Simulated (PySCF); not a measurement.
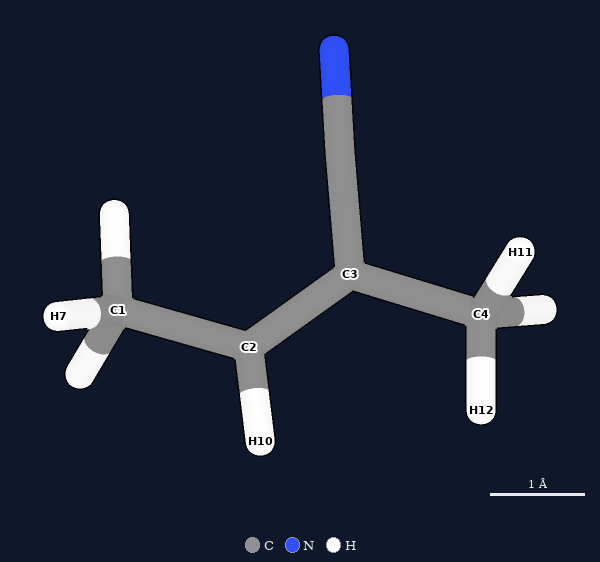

Figure 1. The input geometry (stick view, seen at a tilt; atoms are numbered from 1 in the order of the input).

# NMR shielding calculation, with input and output: C5H7N

The run: NMR shielding calculation of C5H7N. Method and program: GIAO PBE0/pcSseg-1 NMR shielding, non-relativistic, gas phase (PySCF 2.14.0).

The geometry comes from this level: GFN2-xTB. Figures and captions count atoms from 1; the log counts them from 0 in places.

The input:
```
{"job": {"kind": "nmr", "xc": "PBE0", "basis": "pcSseg-1", "pop": true}, "charge": 0, "multiplicity": 1}
C     -1.892084    -0.585346     0.086980
C     -0.412231    -0.727884     0.145177
C      0.466853     0.259188    -0.048453
C      1.956766     0.087315     0.015676
C      0.030313     1.574596    -0.333314
N     -0.297046     2.649738    -0.563854
H     -2.332342    -0.882372     1.039380
H     -2.299432    -1.245444    -0.679490
H     -2.183671     0.438424    -0.135158
H     -0.040417    -1.721348     0.363405
H      2.377945     0.732675     0.786370
H      2.210118    -0.945929     0.240424
H      2.410838     0.366873    -0.934870
```

The first line tells a small driver script what to run in PySCF; the rest is the geometry in Å.

Hardware: 1 CPU thread, shared host.

Launched with:
```bash
OMP_NUM_THREADS=1 python <driver script> task.json out
```

The program's output:
```
coarse grid: 10832 points
cycle   1  E = -249.0492321990  dE =  7.035e-01  |g| = 4.417e-01  |ddm| = 3.291e+00
cycle   2  E = -248.9508764765  dE =  9.836e-02  |g| = 8.169e-01  |ddm| = 1.135e+00
cycle   3  E = -249.0934834964  dE = -1.426e-01  |g| = 1.547e-01  |ddm| = 7.633e-01
cycle   4  E = -249.0990298235  dE = -5.546e-03  |g| = 3.112e-02  |ddm| = 1.375e-01
cycle   5  E = -249.0992536764  dE = -2.239e-04  |g| = 6.655e-03  |ddm| = 3.665e-02
cycle   6  E = -249.0992641365  dE = -1.046e-05  |g| = 2.218e-03  |ddm| = 8.769e-03
cycle   7  E = -249.0992651417  dE = -1.005e-06  |g| = 1.067e-03  |ddm| = 2.850e-03
final grid: 104640 points
cycle   8  E = -249.1345056379  dE = -2.800e-05  |g| = 6.799e-03  |ddm| = 2.678e-02
cycle   9  E = -249.1345048113  dE =  8.265e-07  |g| = 7.113e-03  |ddm| = 1.213e-02
cycle  10  E = -249.1345174021  dE = -1.259e-05  |g| = 9.747e-04  |ddm| = 6.112e-03
cycle  11  E = -249.1345176261  dE = -2.240e-07  |g| = 2.251e-04  |ddm| = 8.840e-04
cycle  12  E = -249.1345176386  dE = -1.259e-08  |g| = 6.135e-05  |ddm| = 2.596e-04
cycle  13  E = -249.1345176396  dE = -9.381e-10  |g| = 1.789e-05  |ddm| = 7.315e-05
```

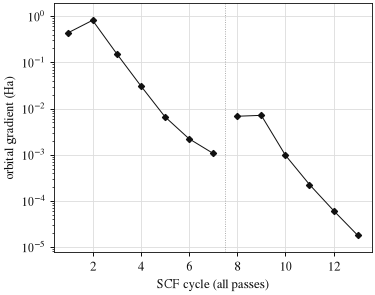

Figure 2. Convergence of the self-consistent field: orbital gradient against the SCF cycle. The dotted line marks the change from a coarse to the final integration grid. The first 7 cycles use a coarse grid, the final grid takes over at cycle 8, and the field converges after 13 cycles in all.

```
converged SCF energy = -249.1345176396

GIAO shielding tensors (ppm)
atom      isotropic    diamagn.    paramagn.     s11        s22        s33       span
  0 C      165.351     248.089     -82.738    148.910    163.606    183.537     34.628
  1 C       33.867     254.967    -221.100    -88.935     39.949    150.587    239.522
  2 C       70.132     260.873    -190.740    -34.733     97.543    147.588    182.321
  3 C      162.403     244.072     -81.669    148.360    150.842    188.007     39.647
  4 C       64.616     260.529    -195.913    -53.751    -47.013    294.613    348.363
  5 N      -55.315     342.008    -397.323   -206.258   -178.737    219.051    425.309
  6 H       29.762      28.409       1.353     26.015     27.169     36.102     10.087
  7 H       29.763      28.405       1.357     26.014     27.169     36.105     10.091
  8 H       29.055      30.535      -1.480     24.896     29.867     32.401      7.505
  9 H       25.216      33.067      -7.851     22.825     23.673     29.150      6.324
 10 H       29.600      27.682       1.918     25.789     27.799     35.212      9.423
 11 H       29.924      29.510       0.414     25.979     28.713     35.082      9.103
 12 H       29.599      27.673       1.927     25.790     27.791     35.217      9.427
```

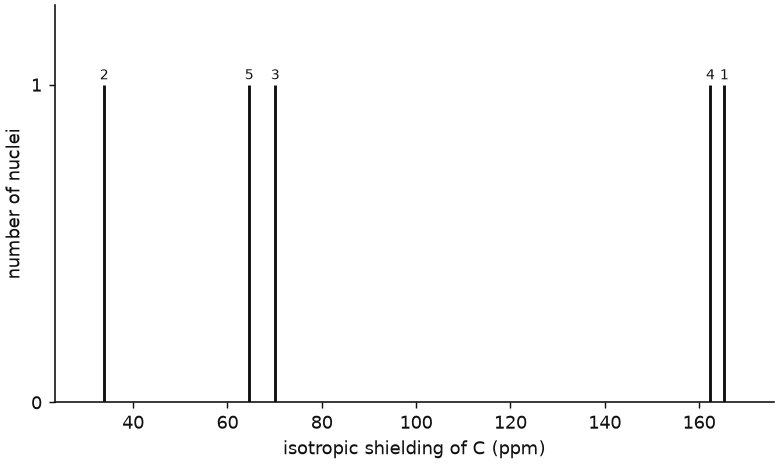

Figure 3. Isotropic shieldings of the carbon nuclei in this fixed geometry, labelled by atom number; shielding grows to the right, so chemical shift grows to the left. The least shielded is C2 (33.9 ppm), the most shielded C1 (165.4 ppm).

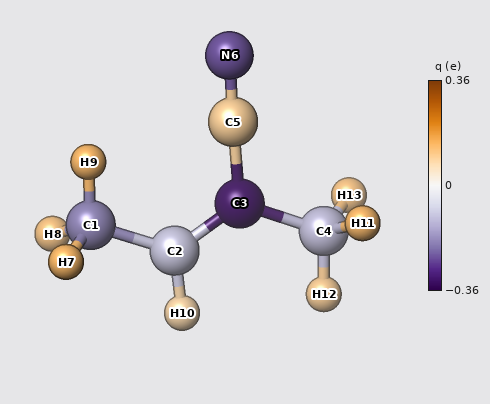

Figure 4. Mulliken charges, as the colour of each atom (ball-and-stick view, seen at a tilt; atoms are numbered from 1 in the order of the input; Mulliken charges depend strongly on the basis). By element: C −0.34 to +0.10, N −0.25 and H +0.10 to +0.14 e.

Key numbers:

- outcome: converged
- total energy: −249.134518 hartree
- HOMO: −7.64 eV
- LUMO: −1.07 eV
- dipole moment: 4.10 D
- isotropic shielding, C: 33.9 to 165.4 ppm
- isotropic shielding, N: −55.3 ppm
- isotropic shielding, H: 25.2 to 29.9 ppm
- wall time: 15 s
- peak memory: 0.66 GiB

Notes:

Settings chosen away from the usual ones: PBE0/pcSseg-1.

Hardware: one thread of Arm Neoverse V1. The machine was shared with other jobs.
